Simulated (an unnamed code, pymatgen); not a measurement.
## Indexing a powder pattern

A single-phase powder gives the lines below with X-rays of λ = 0.7749 Å. It contains Zn, S and Mg. Its calculated density is 3.45 g/cm³.

Calculated pattern (pymatgen): kinematic powder X-ray diffraction, neutral independent atoms without anomalous dispersion, Lorentz-polarisation factor of an unpolarised beam without monochromator, isotropic B of 1.24 Å² (Zn), 1.24 Å² (S) and 1.35 Å² (Mg). In this Laue class inequivalent planes fall at the same angle; a line is named by one strong member, which may differ between radiations. Listed are lines of intensity 1 or more between 0° and 35°.

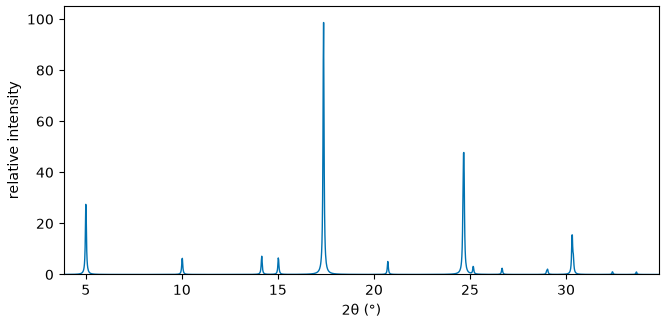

| 2θ (°) | I |
| --- | --- |
| 5.006 | 28.5 |
| 10.021 | 6.6 |
| 14.159 | 7.2 |
| 15.027 | 6.7 |
| 17.377 | 100.0 |
| 20.725 | 5.2 |
| 24.652 | 31.6 |
| 24.689 | 33.0 |
| 25.171 | 3.1 |
| 26.671 | 2.6 |
| 28.995 | 1.0 |
| 29.042 | 1.8 |
| 30.320 | 15.6 |
| 30.381 | 4.8 |
| 32.419 | 1.1 |
| 33.664 | 1.0 |

Find the lattice, the cell and the symmetry.

A cell with hexagonal axes accounts for every line: 1/d² = 4(h² + hk + k²)/(3a²) + l²/c². Least squares over the listed lines gives 4/(3a²) = 0.101190 and 1/c² = 0.012705 Å⁻².

| 2θ (°) | 1/d² obs | hkl | 1/d² calc |
| --- | --- | --- | --- |
| 5.006 | 0.01270 | 001 | 0.01270 |
| 10.021 | 0.05081 | 002 | 0.05082 |
| 14.159 | 0.10119 | 100 | 0.10119 |
| 15.027 | 0.11390 | 011 | 0.11389 |
| 17.377 | 0.15201 | 012 | 0.15201 |
| 20.725 | 0.21553 | 013 | 0.21553 |
| 24.652 | 0.30357 | 110 | 0.30357 |
| 24.689 | 0.30447 | 104 | 0.30446 |
| 25.171 | 0.31628 | 111 | 0.31628 |
| 26.671 | 0.35439 | 112 | 0.35439 |
| 28.995 | 0.41747 | 201 | 0.41747 |
| 29.042 | 0.41879 | 105 | 0.41880 |
| 30.320 | 0.45558 | 202 | 0.45558 |
| 30.381 | 0.45737 | 006 | 0.45736 |
| 32.419 | 0.51909 | 203 | 0.51910 |
| 33.664 | 0.55855 | 106 | 0.55855 |

Cell: a = 3.6299 Å, c = 8.8720 Å; volume 101.2 Å³.

In the true structure no condition holds for general hkl: the lattice is primitive. The space group sets no further condition on zones or rows. Absences alone leave P3, P-3, P312, P321, P3m1, P31m, P-31m, P-3m1, P6, P-6, P6/m, P622, P6mm, P-6m2, P-62m and P6/mmm; intensities must choose among them.

The cell's mass is ρV/1.6605 = 210 u, which 1 × Mg2ZnS3 (210.21 u each) matches.

The structure behind the pattern is Mg₂ZnS₃ in P-3m1 (no. 164):

```
site  atom    x    y       z
  1a    Zn    0    0       0
  1b     S    0    0     1/2
  2d     S  2/3  1/3  0.8409
  2d    Mg  2/3  1/3  0.3308
```

The structure is made up (other elements in a known structure type) and was relaxed with DFT (PBEsol) in that symmetry; it need not be stable.

Measured cost of the runs behind these results (Mg2ZnS3), all on 4 threads of Arm Neoverse V2, shared host:

| program | run | level | atoms | k-mesh | cutoff | wall time |
| --- | --- | --- | --- | --- | --- | --- |
| pymatgen | X-ray powder pattern | – | – | – | – | 1.2 s |
| unnamed code | cell relaxation | PBEsol | 6 | 8×8×3 | 420 eV | 5.6 s |

[Logs are printed without paths, hosts, clocks, repeated set-up lines and the standing remarks that a program may print on its own settings, such as how far it seeks lower states.]

[A formula made up here can match a known compound.]
